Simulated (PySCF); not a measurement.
**Geometry relaxation of C3H8BrSi (charge −1)**

System: C3H8BrSi, charge −1, SMILES CC(C)[SiH-]Br.
Method: PBE0-D3(BJ)/def2-SVP geometry optimisation, gas phase (PySCF 2.14.0).

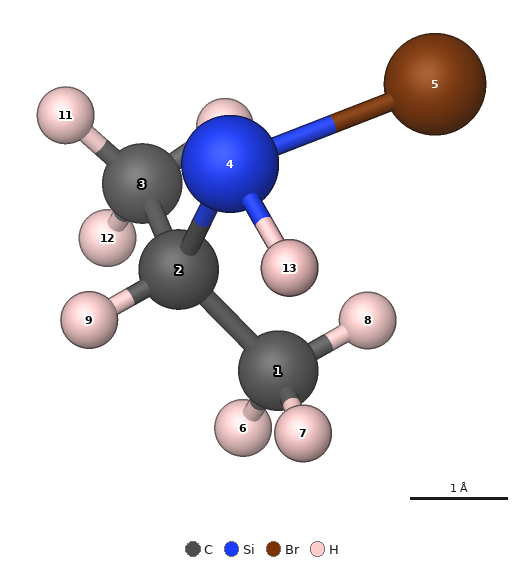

*The structure as given in the input (ball-and-stick view, seen at a tilt; atoms are numbered from 1 in the order of the input).*

## Input
```
{"job": {"xc": "PBE0", "basis": "def2-SVP", "d3": "d3bj", "grid": 1, "shake": 0.01, "kind": "geom"}, "charge": -1, "multiplicity": 1}
C     -0.147330    -1.000740    -0.850590
C     -0.059080    -0.273560     0.487940
C     -1.130080     0.816260     0.592240
Si     1.720380     0.462810     0.887130
Br     2.070880     1.795470    -1.089660
H     -1.168300    -1.405630    -1.010510
H      0.573890    -1.784230    -0.933280
H      0.029250    -0.266010    -1.673430
H     -0.250190    -1.006670     1.304700
H     -0.932600     1.592290    -0.134260
H     -1.083080     1.282390     1.595620
H     -2.117620     0.431480     0.448120
H      2.499710    -0.660740     0.365660
```

The first line tells a small driver script what to run in PySCF; the rest is the geometry in Å.

Machine: 1 CPU thread, shared host.

Launched with:
```bash
OMP_NUM_THREADS=1 python <driver script> task.json out
```

## Output
```
step   0  E = -2981.79728683  max force = 0.027055
step   1  E = -2981.80236434  max force = 0.009154
step   2  E = -2981.80296351  max force = 0.002041
step   3  E = -2981.80302131  max force = 0.000588
step   4  E = -2981.80302414  max force = 0.000295
optimisation converged
```

## Trajectory as extended XYZ (Å, eV, eV/Å), 5 frames, from step=0 to step=4
```
13
Properties=species:S:1:pos:R:3:forces:R:3 step=0 energy=-81138.83700
C    -0.1473   -1.0007   -0.8506   -1.1238   1.3912  -0.1083
C    -0.0591   -0.2736    0.4879   -0.0003   0.0120  -0.3157
C    -1.1301    0.8163    0.5922    1.3112  -0.2001   0.9754
Si    1.7204    0.4628    0.8871   -0.5051   1.0782   1.1455
Br    2.0709    1.7955   -1.0897   -0.0883   0.0545  -0.2236
H    -1.1683   -1.4056   -1.0105    0.0258  -0.1865  -0.0985
H     0.5739   -1.7842   -0.9333    0.7590  -0.8825  -0.1180
H     0.0293   -0.2660   -1.6734    0.0685  -0.3590   0.2795
H    -0.2502   -1.0067    1.3047    0.1820   0.0663  -0.0524
H    -0.9326    1.5923   -0.1343    0.0489   0.5656  -0.5340
H    -1.0831    1.2824    1.5956   -0.0622   0.0303  -0.1575
H    -2.1176    0.4315    0.4481   -1.2485  -0.4294  -0.2562
H     2.4997   -0.6607    0.3657    0.6328  -1.1407  -0.5361
13
Properties=species:S:1:pos:R:3:forces:R:3 step=1 energy=-81138.97517
C     0.0905   -1.0203   -0.9722    0.2815  -0.2839   0.0120
C     0.1700   -0.3226    0.3774   -0.0263   0.0427   0.1351
C    -0.8846    0.7729    0.4811   -0.2804  -0.0458  -0.1439
Si    1.9444    0.3591    0.9404    0.0849  -0.3951  -0.4707
Br    2.3121    1.6634   -1.1080    0.0675   0.0459   0.1060
H    -0.9240   -1.4117   -1.1944   -0.0140   0.0091   0.0090
H     0.8077   -1.8659   -1.0299   -0.2028   0.1776   0.0330
H     0.3701   -0.3236   -1.7774   -0.0103   0.0705  -0.0439
H    -0.0414   -1.0710    1.1721    0.0196  -0.0099  -0.0012
H    -0.6923    1.5611   -0.2713   -0.0072  -0.0646   0.0550
H    -0.8710    1.2595    1.4684    0.0065   0.0333   0.0691
H    -1.9184    0.3869    0.3070    0.2292   0.1066   0.0155
H     2.7112   -0.9015    0.3613   -0.1483   0.3134   0.2252
13
Properties=species:S:1:pos:R:3:forces:R:3 step=2 energy=-81138.99148
C     0.0811   -1.0317   -0.9747    0.0806  -0.0405  -0.0233
C     0.1634   -0.3266    0.3708    0.0136   0.0446   0.0528
C    -0.8882    0.7744    0.4738   -0.0500  -0.0189  -0.0154
Si    1.9419    0.3421    0.9251    0.0374  -0.0887  -0.0812
Br    2.3724    1.7094   -1.0640   -0.0379  -0.0687   0.0337
H    -0.9376   -1.4173   -1.1892   -0.0089   0.0071  -0.0243
H     0.7854   -1.8788   -1.0270   -0.0370   0.0228   0.0133
H     0.3595   -0.3374   -1.7855   -0.0103   0.0145  -0.0020
H    -0.0466   -1.0735    1.1674    0.0273   0.0104   0.0114
H    -0.6914    1.5576   -0.2791    0.0124   0.0061   0.0096
H    -0.8702    1.2644    1.4622    0.0165  -0.0054  -0.0073
H    -1.9183    0.3984    0.3004    0.0476   0.0119  -0.0051
H     2.7226   -0.8945    0.3744   -0.0913   0.1049   0.0378
13
Properties=species:S:1:pos:R:3:forces:R:3 step=3 energy=-81138.99305
C     0.0868   -1.0286   -0.9734   -0.0170   0.0281  -0.0148
C     0.1621   -0.3252    0.3746   -0.0198   0.0102   0.0055
C    -0.8860    0.7788    0.4735    0.0081  -0.0050   0.0188
Si    1.9375    0.3366    0.9231    0.0245   0.0234   0.0065
Br    2.3586    1.6761   -1.0783   -0.0001  -0.0111   0.0077
H    -0.9315   -1.4104   -1.1979   -0.0066   0.0057  -0.0099
H     0.7871   -1.8761   -1.0221    0.0166  -0.0302   0.0036
H     0.3706   -0.3306   -1.7801   -0.0042  -0.0125   0.0159
H    -0.0482   -1.0705    1.1724    0.0077   0.0002  -0.0012
H    -0.6818    1.5620   -0.2766    0.0133   0.0148  -0.0049
H    -0.8681    1.2669    1.4629    0.0029  -0.0057  -0.0126
H    -1.9143    0.4074    0.2948   -0.0233  -0.0085  -0.0117
H     2.7014   -0.9000    0.3816   -0.0022  -0.0094  -0.0029
13
Properties=species:S:1:pos:R:3:forces:R:3 step=4 energy=-81138.99312
C     0.0855   -1.0285   -0.9723   -0.0059   0.0035   0.0021
C     0.1611   -0.3238    0.3755   -0.0152  -0.0013  -0.0027
C    -0.8851    0.7818    0.4714    0.0039  -0.0023   0.0034
Si    1.9388    0.3346    0.9248    0.0052   0.0138   0.0007
Br    2.3637    1.6672   -1.0787    0.0022  -0.0010   0.0034
H    -0.9340   -1.4057   -1.2000   -0.0017   0.0054  -0.0012
H     0.7827   -1.8798   -1.0186    0.0006  -0.0097   0.0020
H     0.3739   -0.3324   -1.7782    0.0047  -0.0026  -0.0006
H    -0.0511   -1.0683    1.1734    0.0048   0.0000   0.0016
H    -0.6757    1.5656   -0.2772    0.0054   0.0052   0.0002
H    -0.8687    1.2690    1.4609   -0.0026   0.0007  -0.0007
H    -1.9140    0.4123    0.2886   -0.0055   0.0009  -0.0077
H     2.6973   -0.9055    0.3850    0.0040  -0.0126  -0.0005
```

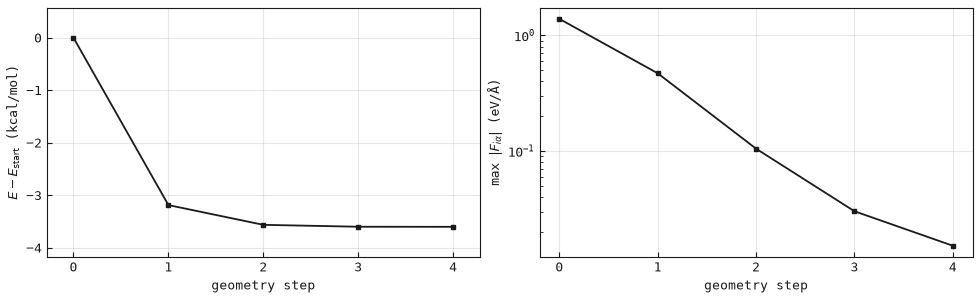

*Progress of the relaxation, step by step (steps are counted from 0).*

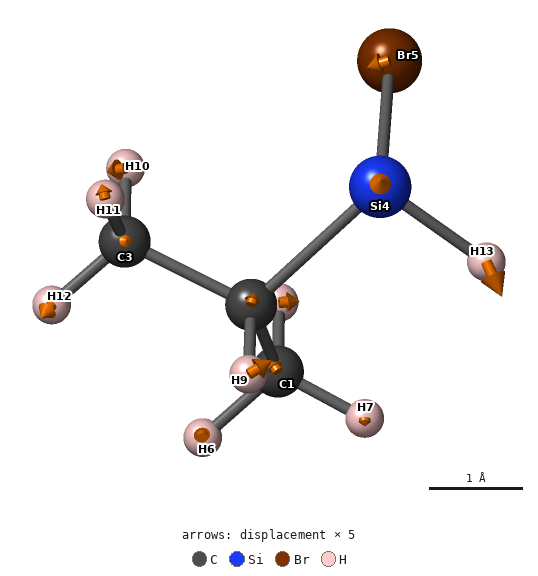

*The starting structure with the displacements as orange arrows, magnified 5 times (ball-and-stick view, seen at a tilt). The two geometries are laid on each other by the best rigid fit.*

The energy falls by 3.60 kcal/mol in 4 geometry steps. The largest force component goes from 1.4 to 0.015 eV/Å. H13 moves most after the best rigid fit: 0.085 Å. By element the largest moves are H 0.085 Å, Si 0.053 Å, Br 0.053 Å, C 0.029 Å. Among the contacts that change: Si4–H13 1.463 → 1.551 Å, C3–H12 1.070 → 1.108 Å, Si4–Br5 2.410 → 2.443 Å, C1–H7 1.068 → 1.101 Å. Among the angles that change: C2–Si4–Br5 99.9° → 96.3°, Si4–C2–H9 104.6° → 101.3°, C2–Si4–H13 97.0° → 94.4°. (Atoms are counted from 1 in the order of the input.)

## Summary

| quantity | value |
| --- | --- |
| outcome | converged |
| total energy | −2981.803024 hartree |
| point group | C1 |
| wall time | 86 s |
| peak memory | 0.53 GiB |

Hardware used: one thread of Intel Xeon at 2.5 GHz. The machine was shared with other jobs.
